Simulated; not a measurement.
Band-structure calculation, with input and output: PtBH₄

System: PtBH₄ (I222, 6 atoms in the cell).
Method: DFT PBE, scalar-relativistic, plane waves, PAW, no spin polarisation.

The structure was made by a generator, so it may or may not be a known phase.

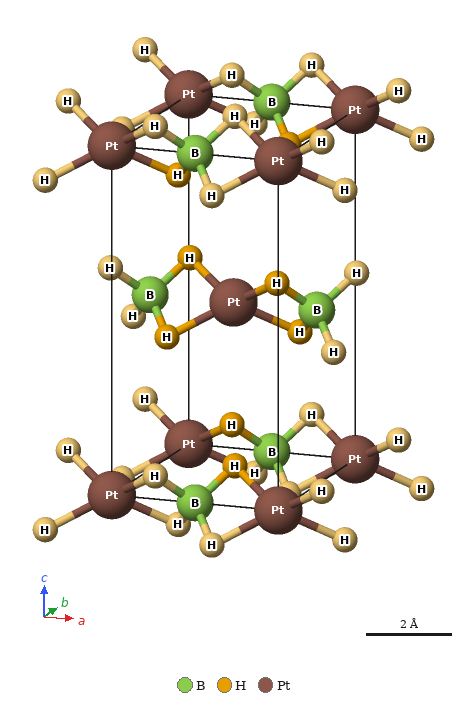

Fig. 1: The input geometry (ball-and-stick view of the cell 2 times as large as that of the calculation, set on its symmetry axes, seen slightly off an axis; neighbours outside the cell are drawn fainter). An atom can appear more than once, as a periodic image.

### Input file
```yaml
crystal:
  lattice:
    - [-2.1051538433, 2.6072450283, 4.2733015605]
    - [2.1051538433, -2.6072450283, 4.2733015605]
    - [2.1051538433, 2.6072450283, -4.2733015605]
  atoms:
    - { symbol: B, position: [0.0, 0.5, 0.5] }
    - { symbol: H, position: [0.9414733476, 0.4214184446, 0.1800982986] }
    - { symbol: H, position: [0.241320146, 0.761375049, 0.8199017014] }
    - { symbol: H, position: [0.758679854, 0.5785815554, 0.520054903] }
    - { symbol: H, position: [0.0585266524, 0.238624951, 0.479945097] }
    - { symbol: Pt, position: [0.0, 0.0, 0.0] }
basis:
  ecutwfc: 420
kpoints:
  mp_grid: { grid: [12, 12, 12] }
  band_path:
    path:
      - [[0.0, 0.0, 0.0], [0.5, 0.5, -0.5], [0.31067092, 0.68932908, -0.31067092]]
      - [[-0.31067092, 0.31067092, 0.31067092], [0.0, 0.0, 0.0], [0.34306291, -0.34306291, 0.34306291]]
      - [[0.65693709, 0.34306291, -0.34306291], [0.5, 0.5, -0.5]]
      - [[0.0, 0.0, 0.0], [0.0, 0.5, 0.0], [0.25, 0.25, 0.25], [0.5, 0.0, 0.0], [0.0, 0.0, 0.0], [0.0, 0.0, 0.5], [0.25, 0.25, 0.25]]
    npoints: 14
hamiltonian:
  xc: pbe
scf:
  occupations: { method: gaussian, width: 0.1 }
  n_extra_bands: 15
output:
  forces: true
  stress: true
  eigenvalues: true
  populations: true
  dos: { projected: true, de: 0.02, nscf_kmesh: { grid: [15, 15, 15] } }
  bader: true
  write_density: true
  write_potential: true
  elf: true
  volumetric_format: npy
```

Run as:
```bash
dft run input.yaml --threads 1 --pin off --max-ram 2560MiB --backend cpu --events-out ev --progress --plain --runs-dir out
```

### The program's output
```
scf.n_extra_bands = 15 over 13 filled bands (N_el = 25.0): the run solves 28 bands
Engine: dft, aarch64-unknown-linux-gnu
Pseudopotentials: kind: paw
Pseudopotential: B, paw, valence charge 3, recommended cutoff 420 eV (normal), B.paw
Pseudopotential: H, paw, valence charge 1, recommended cutoff 420 eV (normal), H.paw
Pseudopotential: Pt, paw, valence charge 18, recommended cutoff 420 eV (normal), Pt.paw
Functional definition: PBE
  parameter kappa = 0.804
  parameter beta = 0.06672455060314922
  exchange = pbe_x(kappa = kappa, mu = beta*pi^2/3)
  correlation = pbe_c(beta = beta)
Crystal: 6 atoms, lattice volume = 93.819 Å³
Basis set: ecut = 420 eV, 1805 PW (Γ), exchange–correlation on 80×80×80 points (8 copies of the dense FFT grid, shifted against one another)
Bands: 28, of which v1, the nominal top of the filled ones, is band 13 counted from 1 (12 counted from 0)
Symmetry: 4 space group operations
Space group: I222 (ITA 23), of the structure as read, at distance tolerance 4.5e-5 Å
k-points: 280 of 1728 (time reversal used)
Non-local potential: B, projectors of the file, l = 0: 2, l = 1: 2, l = 2: 1
Non-local potential: H, projectors of the file, l = 0: 2, l = 1: 1
Non-local potential: Pt, projectors of the file, l = 0: 3, l = 1: 2, l = 2: 2, l = 3: 1
PAW form: soft (Blöchl's): semilocal exchange-correlation on the pseudo side does not see the compensation charge
PAW one-centre angular grid: B, 110 points (default); XC on 64 Gauss nodes
PAW one-centre angular grid: H, 110 points (default); XC on 64 Gauss nodes
PAW one-centre angular grid: Pt, 590 points (default); XC on 64 Gauss nodes
Initial density: superposition of atomic densities (neutral atoms: chi_scale 0, normalization atom), corrected by the library's trained network
Initial wavefunctions: pseudopotential atomic-orbital guess
Functional: x = pbe(κ = 0.804, μ = 0.2195149727645171), c = pbe(β = 0.06672455060314922)
SCF iter   1: F=—  HF=-12741.086619 eV  |F-HF|=—  |Δ(HF+E_count)|=         —  Δρ=1.04e-2  dr2=8.81e-2  ethr=1.77e-3  ⟨swp⟩=5.5  Hψ=38666  notcnv=0  defer=583
preconditioner: auto → none  [insulator: Δε(μ)=0.229 eV  Ē_g=14.185 eV  σ=0.100 eV  W_gap=0.89  n_scr=14 (ndim 8)  ℏωp=15.8 eV  f_vac=0.362  D(μ)=0.18/eV (n_scr^D=0)  ε∞_Penn≈2.2]
SCF iter   2: F=—  HF=-12741.078769 eV  |F-HF|=—  |Δ(HF+E_count)|=   7.85e-3  Δρ=6.97e-3  dr2=4.61e-2  ethr=3.53e-4  ⟨swp⟩=2.4  Hψ=13647  notcnv=0  defer=2618
SCF iter   3: F=—  HF=-12741.069573 eV  |F-HF|=—  |Δ(HF+E_count)|=   9.20e-3  Δρ=3.13e-3  dr2=4.37e-3  ethr=1.85e-4  ⟨swp⟩=2.3  Hψ=8056  notcnv=0  defer=2618
SCF iter   4: F=—  HF=-12741.069632 eV  |F-HF|=—  |Δ(HF+E_count)|=   5.89e-5  Δρ=8.60e-4  dr2=2.72e-4  ethr=1.75e-5  ⟨swp⟩=2.3  Hψ=7400  notcnv=0  defer=2618
SCF iter   5: F=—  HF=-12741.069706 eV  |F-HF|=—  |Δ(HF+E_count)|=   7.44e-5  Δρ=1.64e-4  dr2=1.01e-5  ethr=1.09e-6  ⟨swp⟩=2.3  Hψ=7338  notcnv=0  defer=2618
SCF iter   6: F=—  HF=-12741.069720 eV  |F-HF|=—  |Δ(HF+E_count)|=   1.35e-5  Δρ=1.76e-5  dr2=1.64e-7  ethr=4.05e-8  ⟨swp⟩=2.3  Hψ=8197  notcnv=0  defer=2618
SCF iter   7: F=-12741.069720 eV  HF=-12741.069720 eV  |F-HF|=5.39e-9  |Δ(HF+E_count)|=   2.58e-7  Δρ=3.48e-6  dr2=4.15e-9  ethr=4.00e-10  ⟨swp⟩=14.0  Hψ=55591  notcnv=0
SCF 1 converged in 7 iterations: F = -12741.069720 eV  dr2 = 4.15e-9
  greatest PAW one-centre occupation: 1.000 electrons in one spin orbital (limit 2), on the Pt atom at site 5 (counted from 0), in its partial waves of l = 0
```

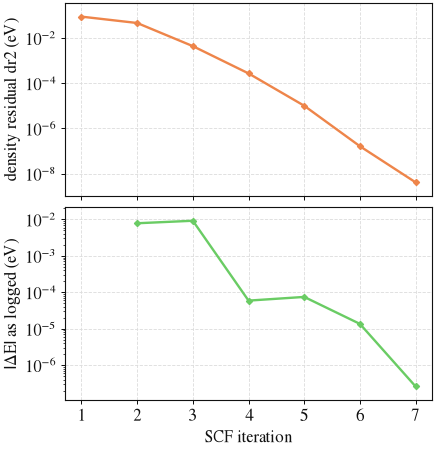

Fig. 2: Convergence of the self-consistent field: density residual dr2 and size of the energy change against the SCF iteration. The residual falls at every step.

```
NSCF: frozen V_eff on 158 k-points
NSCF: frozen V_eff on 512 k-points
SCF converged after 7 iterations
Free energy (F): -12741.069720 eV
Harris-Foulkes:  -12741.069720 eV  (|F-HF|=5.39e-9)
Internal energy: -12741.068734 eV  (E = F + TS)
E sigma→0 (E₀):  -12741.069227 eV
Entropy (-TS):   -0.000986 eV (-0.164 meV/atom)
Fermi energy:    1.375333 eV
--- Per-component energies (eV) ---
  E_band       = -548.201393
  E_kinetic    = 739.217289
  E_local      = -3915.822222  (includes V_loc(G=0)·N_el)
  E_nonlocal   = 217.381929
  E_hartree    = 1544.889312
  E_xc         = -327.639102
  E_vxc        = -384.179769  (∫ρ·V_xc dr)
  E_paw        = -9535.134028  (= ΣΔE_a)
  E_vpaw       = -294.571942  (= ΣTr[D̂ρ^β])
  E_aug_tail   = -0.004440  (compensation charges beyond the density's cutoff)
  E_ewald      = -1463.957472
  E_smearing   = -0.000986  (= −TS)
  E_closure    = 0.000000  (closes the sum)
  Σ components = -12741.069720   (vs F -12741.069720, Δ=0.00e0)
--- Forces (eV/Å), atoms counted from 1 ---
  atom   1  B      0.00000000     0.00000000     0.00000000
  atom   2  H      0.00033436    -0.00052641     0.00032217
  atom   3  H     -0.00033436     0.00052641     0.00032217
  atom   4  H     -0.00033436    -0.00052641    -0.00032217
  atom   5  H      0.00033436     0.00052641    -0.00032217
  atom   6  Pt     0.00000000     0.00000000     0.00000000
  max |Σ_I F_I| component: 1.08e-19 eV/Å
--- Stress (GPa, compression-positive) ---
       -0.003935       0.000000       0.000000
        0.000000       0.032629       0.000000
        0.000000       0.000000       0.043841
  P = ⅓ Tr σ = 0.0242 GPa (0.242 kbar)
--- Band table (eV; the first three rows and the last of 280) ---
  k-point 0: bands = ["-96.5305", "-51.3786", "-50.5160", "-50.5127", "-9.8027", "-4.2441", "-4.2089", "-3.3814", "-1.3753", "-0.6427", "-0.6170", "-0.4687", "-0.1982", "5.8104", "7.2271", "7.4212", "9.1547", "9.6146", "9.8761", "9.9638", "10.8391", "12.5678", "13.1438", "13.1894", "15.3004", "15.5552", "15.6241", "16.8952"]
  k-point 1: bands = ["-96.5305", "-51.3786", "-50.5159", "-50.5127", "-9.7337", "-4.3304", "-4.2925", "-3.5639", "-1.3414", "-0.4864", "-0.4600", "-0.4590", "-0.2605", "5.9272", "7.1660", "7.5654", "8.6557", "9.1695", "10.0036", "10.2653", "11.3600", "12.6629", "12.7675", "13.3567", "14.9399", "15.2339", "16.4706", "16.9202"]
  k-point 2: bands = ["-96.5305", "-51.3785", "-50.5159", "-50.5127", "-9.5286", "-4.5383", "-4.4974", "-4.0689", "-1.2479", "-0.4413", "-0.3977", "-0.0679", "-0.0260", "6.0439", "6.9075", "7.7683", "8.2555", "8.5349", "10.1382", "10.8530", "11.9136", "12.4055", "12.9336", "13.4727", "14.5905", "15.2293", "16.5950", "17.2827"]
  k-point 279: bands = ["-96.5305", "-51.3786", "-50.5160", "-50.5127", "-9.7243", "-4.4299", "-4.2876", "-3.3517", "-0.9599", "-0.9008", "-0.7164", "-0.4782", "-0.1643", "5.7648", "6.2771", "7.3085", "8.5409", "8.7898", "11.3196", "12.0463", "12.3796", "12.5931", "13.8477", "13.9306", "14.1366", "16.2288", "16.5061", "17.3126"]
--- Löwdin populations: 6 sites ---
  site symbol       q [e]
     0      B      3.6977
     1      H      0.8949
     2      H      0.8949
     3      H      0.8949
     4      H      0.8949
     5     Pt     17.5014
  spilling = 0.008846 (of n_electrons = 25.000000)
--- Bader charges: 6 sites ---
  site symbol  charge [e]  shift [e]
     0      B      1.1865     0.0041
     1      H     -0.3216     0.0006
     2      H     -0.3216     0.0006
     3      H     -0.3216     0.0006
     4      H     -0.3216     0.0006
     5     Pt      0.0999     0.0018
  estimated error of the sums over rays = 4.7e-4 e
```

### File populations.tsv
```
# site	symbol	l	j	q
# orbitals = lowdin
# n_electrons = 25.000000
# spilling = 0.008846
0	B	0_2S	-	0.843158
0	B	1_2P	-	2.854502
1	H	0_1S	-	0.894946
2	H	0_1S	-	0.894946
3	H	0_1S	-	0.894946
4	H	0_1S	-	0.894946
5	Pt	0_5S	-	1.966643
5	Pt	0_6S	-	0.626158
5	Pt	1_5P	-	5.991294
5	Pt	2_5D	-	8.917308
```

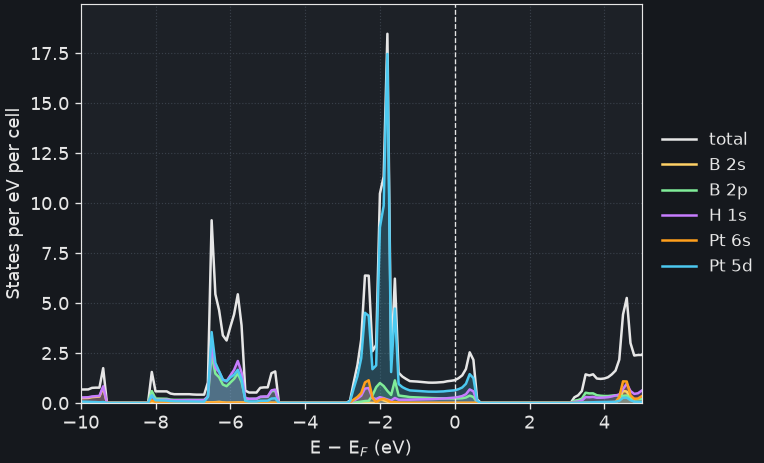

Fig. 3: Density of states (projected on Löwdin-orthogonalised atomic shells), with energies from the Fermi level. There are states at the Fermi level: a metal at this level of theory.

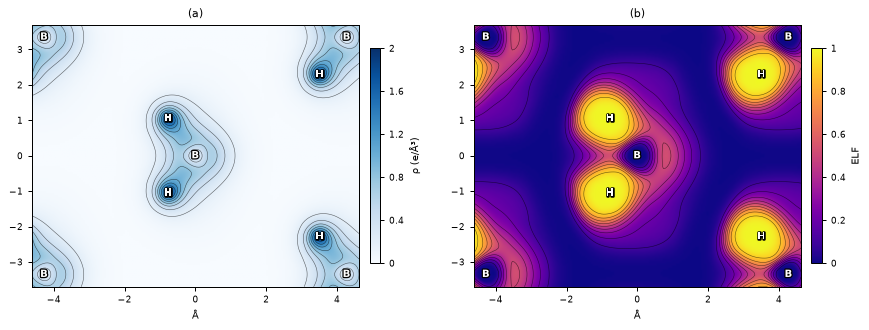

Fig. 4: (a) valence electron density; (b) electron localisation function on the (110) plane of the conventional cell. The section cuts through B and H sites. B–H (1.32 Å): the density is about 0.92 e/Å³ at the midpoint; the ELF climbs to about 1 towards the hydrogen, as it does in any bond to H. Away from the nuclei the density in this plane falls to 0.003 e/Å³ at its lowest. In a PAW calculation such maps are meaningful between the atoms, not at the nuclei.

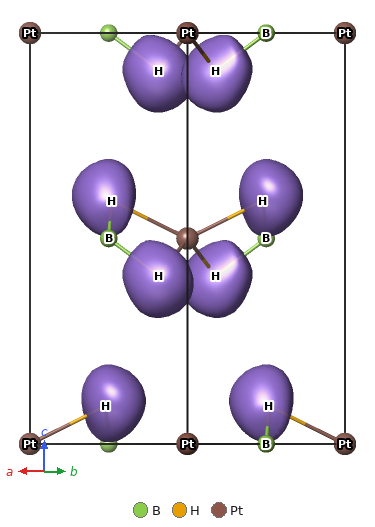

Fig. 5: Isosurface of the ELF at 0.75 (purple), seen along [110]. Core shells and regions of very low density are left out. Sticks mark near contacts. The outline is the cell set on symmetry axes. Values along the shortest contacts: B–H (1.32 Å): the ELF climbs to about 1 towards the hydrogen. Pt–H (1.78 Å): the ELF climbs to about 1 towards the hydrogen.

### Key numbers

| quantity | value |
| --- | --- |
| outcome | converged |
| space group (tolerance 0.01 Å) | I222 (23) |
| electrons treated | 25 |
| free energy | −12741.0697 eV |
| Fermi energy | 1.375 eV |
| gap on the k-point mesh | none (metallic) |
| pressure | 0.02 GPa |
| largest force (length of the vector) | 0.001 eV/Å |
| hardware | 1 thread of Arm Neoverse V2, 128 GiB of memory available, shared host |
| wall time | 4.4 min |
| peak memory | 1 GiB |

### Remarks

Spin–orbit coupling is left out, which matters for Pt.
